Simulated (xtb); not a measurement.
**Geometry relaxation, with input and output: CH₃AlBrFO (part 1 of 4)**

CH₃AlBrFO, SMILES C[O][Al]([F])[Br], computed with GFN1-xTB (xtb 6.7.1).

The geometry comes from this level: PBE0-D4/def2-TZVP.

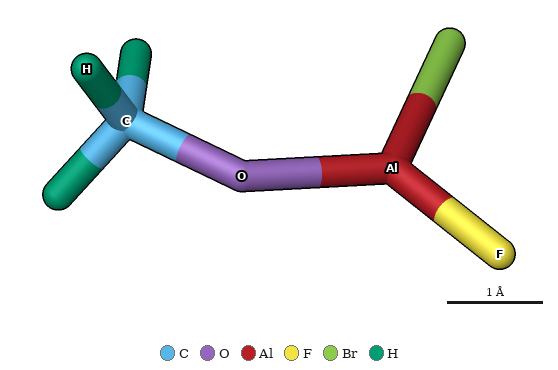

Fig. 1: The input geometry (stick view, seen at a tilt). Sticks mark near contacts.

## Input (struc.xyz)
```
8

C      0.486400    -0.149200     1.207600
O     -0.272100    -0.619600     0.127000
Al    -0.662100    -0.076700    -1.395800
F     -1.618000    -0.999800    -2.348500
Br     0.082600     1.878400    -2.177400
H      0.945800     0.824000     1.002200
H      1.281200    -0.864000     1.438700
H     -0.151600    -0.050200     2.090400
```

Run as:
```bash
xtb struc.xyz --gfn 1 --ohess vtight | tee xtb.out
```

## Log
```
* xtb version 6.7.1
   ID    Z sym.   atoms
    1    6 C      1
    2    8 O      2
    3   13 Al     3
    4    9 F      4
    5   35 Br     5
    6    1 H      6-8

           -------------------------------------------------
          |                Calculation Setup                |
           -------------------------------------------------

          program call               : xtb struc.xyz --gfn 1 --ohess vtight
          coordinate file            : struc.xyz
          omp threads                :                     1

           -------------------------------------------------
          |                 G F N 1 - x T B                 |
           -------------------------------------------------

      * Hamiltonian:
        H0-scaling (s, p, d)           1.850000    2.250000    2.000000
        zeta-weighting                 0.000000
      * Dispersion:
        s8                             2.400000
        a1                             0.630000
        a2                             5.000000
        s9                             0.000000
      * Repulsion:
        kExp                           1.500000
        rExp                           1.000000
      * Coulomb:
        alpha                          2.000000
        third order                    atomic
        anisotropic                    false
      * Halogen bond correction:
        rad-scale                      1.300000
        damping                        0.440000

          ...................................................
          :                      SETUP                      :
          :.................................................:
          :  # basis functions                  38          :
          :  # atomic orbitals                  36          :
          :  # shells                           18          :
          :  # electrons                        30          :
          :  # halogen bonds                     1          :
          :  max. iterations                   250          :
          :  Hamiltonian                  GFN1-xTB          :
          :  restarted?                      false          :
          :  GBSA solvation                  false          :
          :  PC potential                    false          :
          :  electronic temp.          300.0000000     K    :
          :  accuracy                    1.0000000          :
          :  -> integral cutoff          0.2500000E+02      :
          :  -> integral neglect         0.1000000E-07      :
          :  -> SCF convergence          0.1000000E-05 Eh   :
          :  -> wf. convergence          0.2000000E-04 e    :
          :  Broyden damping             0.4000000          :
          :  net charge                          0          :
          :  unpaired electrons                  0          :
          ...................................................

 iter      E             dE          RMSdq      gap      omega  full diag
   1    -18.9015475 -0.189015E+02  0.705E+00    3.77       0.0  T
   2    -18.9540674 -0.525199E-01  0.464E+00    4.60       1.0  T
   3    -18.9540071  0.603153E-04  0.279E+00    4.01       1.0  T
   4    -19.0117411 -0.577341E-01  0.569E-01    4.71       1.0  T
   5    -19.0140303 -0.228911E-02  0.550E-02    4.63       1.0  T
   6    -19.0140501 -0.198597E-04  0.209E-02    4.66       1.7  T
   7    -19.0140506 -0.520716E-06  0.102E-02    4.67       3.5  T
   8    -19.0140516 -0.995528E-06  0.268E-03    4.67      13.2  T
   9    -19.0140517 -0.488073E-07  0.509E-04    4.67      69.5  T
  10    -19.0140517 -0.356590E-08  0.409E-05    4.67     864.8  T
  11    -19.0140517 -0.183746E-10  0.348E-06    4.67   10161.8  T

   *** convergence criteria satisfied after 11 iterations ***

         #    Occupation            Energy/Eh            Energy/eV
      -------------------------------------------------------------
         1        2.0000           -0.8083216             -21.9956
       ...           ...                  ...                  ...
         9        2.0000           -0.5121584             -13.9365
        10        2.0000           -0.5081051             -13.8262
        11        2.0000           -0.4961985             -13.5022
        12        2.0000           -0.4790180             -13.0347
        13        2.0000           -0.4738613             -12.8944
        14        2.0000           -0.4646023             -12.6425
        15        2.0000           -0.4616409             -12.5619 (HOMO)
        16                         -0.2901054              -7.8942 (LUMO)
        17                         -0.1486255              -4.0443
        18                         -0.1473202              -4.0088
        19                         -0.1265721              -3.4442
        20                         -0.1259623              -3.4276
       ...                                ...                  ...
        36                          1.0361526              28.1951
      -------------------------------------------------------------
                  HL-Gap            0.1715355 Eh            4.6677 eV
             Fermi-level           -0.3758732 Eh          -10.2280 eV

 SCC (total)                   0 d,  0 h,  0 min,  0.006 sec
 SCC setup                      ...        0 min,  0.000 sec (  0.875%)
 Dispersion                     ...        0 min,  0.000 sec (  0.333%)
 classical contributions        ...        0 min,  0.000 sec (  0.207%)
 integral evaluation            ...        0 min,  0.001 sec ( 24.966%)
 iterations                     ...        0 min,  0.002 sec ( 29.997%)
 molecular gradient             ...        0 min,  0.002 sec ( 41.744%)
 printout                       ...        0 min,  0.000 sec (  1.758%)

         :::::::::::::::::::::::::::::::::::::::::::::::::::::
         ::                     SUMMARY                     ::
         :::::::::::::::::::::::::::::::::::::::::::::::::::::
         :: total energy             -18.920075236837 Eh    ::
         :: gradient norm              0.027813501148 Eh/a0 ::
         :: HOMO-LUMO gap              4.667717333742 eV    ::
         ::.................................................::
         :: SCC energy               -19.014051688586 Eh    ::
         :: -> electrostatic           0.067861612088 Eh    ::
         :: repulsion energy           0.096327293206 Eh    ::
         :: dispersion energy         -0.002350841446 Eh    ::
         :: halogen bond corr.        -0.000000000011 Eh    ::
         :: add. restraining           0.000000000000 Eh    ::
         :: total charge               0.000000000000 e     ::
         :::::::::::::::::::::::::::::::::::::::::::::::::::::

      -----------------------------------------------------------
     |                   =====================                   |
     |                        A N C O P T                        |
     |                   =====================                   |
     |               Approximate Normal Coordinate               |
     |                Rational Function Optimizer                |
      -----------------------------------------------------------
      -----------------------------------------------------------
     |                   =====================                   |
     |                        A N C O P T                        |
     |                   =====================                   |
     |               Approximate Normal Coordinate               |
     |                Rational Function Optimizer                |
      -----------------------------------------------------------

          ...................................................
          :                      SETUP                      :
          :.................................................:
          :   optimization level         verytight          :
          :   max. optcycles                   200          :
          :   ANC micro-cycles                  20          :
          :   degrees of freedom                18          :
          :.................................................:
          :   RF solver                   davidson          :
          :   write xtbopt.log                true          :
          :   linear?                        false          :
          :   energy convergence         0.1000000E-06 Eh   :
          :   grad. convergence          0.2000000E-03 Eh/α :
          :   maxmium RF displ.          1.0000000          :
          :   Hlow (freq-cutoff)         0.1000000E-01      :
          :   Hmax (freq-cutoff)         5.0000000          :
          :   S6 in model hess.         20.0000000          :
          ...................................................

generating ANC from exact Hessian ...
Using Lindh-Hessian (1995)
 Shifting diagonal of input Hessian by    8.1486930047184134E-003
 Lowest  eigenvalues of input Hessian
    0.000000    0.000000    0.000000    0.000000    0.000000    0.000000
    0.010000    0.014371    0.018443    0.043136    0.043544    0.068404
    0.098480    0.120120    0.122915    0.175430    0.179225    0.226866
 Highest eigenvalues
    0.474776    0.995840    1.120894    1.175303    1.424745    1.878610

........................................................................
.............................. CYCLE    1 ..............................
........................................................................

 iter      E             dE          RMSdq      gap      omega  full diag
   1    -19.0140517 -0.190141E+02  0.126E-06    4.67       0.0  T
   2    -19.0140517  0.106581E-13  0.653E-07    4.67   54133.9  T
   3    -19.0140517  0.106581E-13  0.324E-07    4.67  100000.0  T
     SCC iter.                  ...        0 min,  0.001 sec
     gradient                   ...        0 min,  0.002 sec
 * total energy  :   -18.9200752 Eh     change       -0.1776357E-13 Eh
   gradient norm :     0.0278134 Eh/α   predicted     0.0000000E+00 (-100.00%)
   displ. norm   :     0.2160024 α      lambda       -0.3924617E-02
   maximum displ.:     0.1163567 α      in ANC's #2, #7, #6, ...

........................................................................
.............................. CYCLE    2 ..............................
........................................................................

 iter      E             dE          RMSdq      gap      omega  full diag
   1    -19.0026662 -0.190027E+02  0.196E-01    4.33       0.0  T
   2    -19.0028645 -0.198329E-03  0.195E-01    4.27       1.0  T
   3    -19.0033589 -0.494381E-03  0.534E-02    4.33       1.0  T
   4    -19.0033568  0.209708E-05  0.316E-02    4.32       1.1  T
   5    -19.0033602 -0.342524E-05  0.244E-03    4.33      14.5  T
   6    -19.0033603 -0.399434E-07  0.555E-04    4.33      63.7  T
   7    -19.0033603 -0.153609E-08  0.485E-05    4.33     728.9  T
   8    -19.0033603 -0.293490E-10  0.429E-06    4.33    8246.8  T
     SCC iter.                  ...        0 min,  0.001 sec
     gradient                   ...        0 min,  0.002 sec
 * total energy  :   -18.9203005 Eh     change       -0.2252366E-03 Eh
   gradient norm :     0.0270208 Eh/α   predicted    -0.2053864E-02 ( 811.87%)
   displ. norm   :     0.0979389 α      lambda       -0.1768495E-02
   maximum displ.:     0.0577874 α      in ANC's #2, #6, #10, ...

........................................................................
.............................. CYCLE    3 ..............................
........................................................................

 iter      E             dE          RMSdq      gap      omega  full diag
   1    -19.0069491 -0.190069E+02  0.104E-01    4.51       0.0  T
   2    -19.0070168 -0.676376E-04  0.104E-01    4.52       1.0  T
   3    -19.0071643 -0.147486E-03  0.267E-02    4.51       1.3  T
   4    -19.0071645 -0.186755E-06  0.141E-02    4.51       2.5  T
   5    -19.0071650 -0.508887E-06  0.521E-04    4.51      67.9  T
   6    -19.0071650 -0.215198E-08  0.208E-04    4.51     170.4  T
   7    -19.0071650 -0.193694E-09  0.104E-05    4.51    3392.2  T
   8    -19.0071650 -0.689226E-12  0.267E-06    4.51   13242.8  T
     SCC iter.                  ...        0 min,  0.001 sec
     gradient                   ...        0 min,  0.002 sec
 * total energy  :   -18.9214478 Eh     change       -0.1147287E-02 Eh
   gradient norm :     0.0091520 Eh/α   predicted    -0.8927292E-03 ( -22.19%)
   displ. norm   :     0.1112338 α      lambda       -0.3439477E-03
   maximum displ.:     0.1017670 α      in ANC's #2, #4, #10, ...

........................................................................
.............................. CYCLE    4 ..............................
........................................................................

 iter      E             dE          RMSdq      gap      omega  full diag
   1    -19.0082871 -0.190083E+02  0.452E-02    4.56       0.0  T
   2    -19.0082998 -0.126648E-04  0.425E-02    4.56       1.0  T
   3    -19.0083270 -0.272526E-04  0.856E-03    4.56       4.1  T
   4    -19.0083270 -0.923635E-08  0.480E-03    4.56       7.4  T
   5    -19.0083271 -0.426050E-07  0.112E-04    4.56     315.5  T
   6    -19.0083271 -0.534151E-10  0.321E-05    4.56    1102.6  T
     SCC iter.                  ...        0 min,  0.001 sec
     gradient                   ...        0 min,  0.002 sec
 * total energy  :   -18.9216773 Eh     change       -0.2295168E-03 Eh
   gradient norm :     0.0039900 Eh/α   predicted    -0.1741029E-03 ( -24.14%)
   displ. norm   :     0.1550564 α      lambda       -0.2278476E-03
   maximum displ.:     0.1406880 α      in ANC's #2, #4, #10, ...

........................................................................
.............................. CYCLE    5 ..............................
........................................................................

 iter      E             dE          RMSdq      gap      omega  full diag
   1    -19.0083527 -0.190084E+02  0.248E-02    4.55       0.0  T
   2    -19.0083556 -0.281271E-05  0.195E-02    4.55       1.8  T
   3    -19.0083625 -0.694577E-05  0.354E-03    4.55      10.0  T
   4    -19.0083625 -0.364030E-07  0.181E-03    4.55      19.6  T
   5    -19.0083625 -0.444114E-08  0.185E-04    4.55     190.6  T
   6    -19.0083625 -0.757012E-10  0.346E-05    4.55    1022.3  T
     SCC iter.                  ...        0 min,  0.001 sec
     gradient                   ...        0 min,  0.003 sec
 * total energy  :   -18.9218530 Eh     change       -0.1757666E-03 Eh
   gradient norm :     0.0050182 Eh/α   predicted    -0.1166632E-03 ( -33.63%)
   displ. norm   :     0.1996687 α      lambda       -0.2258942E-03
   maximum displ.:     0.1713316 α      in ANC's #2, #4, #6, ...

........................................................................
.............................. CYCLE    6 ..............................
........................................................................

 iter      E             dE          RMSdq      gap      omega  full diag
   1    -19.0080361 -0.190080E+02  0.212E-02    4.50       0.0  T
   2    -19.0080375 -0.144354E-05  0.125E-02    4.50       2.8  T
   3    -19.0080408 -0.325629E-05  0.572E-03    4.50       6.2  T
   4    -19.0080409 -0.172719E-06  0.231E-03    4.50      15.3  T
   5    -19.0080410 -0.211275E-07  0.714E-05    4.50     495.2  T
   6    -19.0080410 -0.630642E-10  0.637E-06    4.50    5553.4  T
     SCC iter.                  ...        0 min,  0.001 sec
     gradient                   ...        0 min,  0.003 sec
 * total energy  :   -18.9220097 Eh     change       -0.1566203E-03 Eh
   gradient norm :     0.0062396 Eh/α   predicted    -0.1174505E-03 ( -25.01%)
   displ. norm   :     0.1464384 α      lambda       -0.1205123E-03
   maximum displ.:     0.1180959 α      in ANC's #2, #4, #10, ...

........................................................................
.............................. CYCLE    7 ..............................
........................................................................
```

Time and hardware: the xtb run behind this (8 atoms in its input) took 0.37 s of wall time on one thread of Intel Xeon 6975P-C (Granite Rapids). The host was shared with other jobs, which can slow a run.
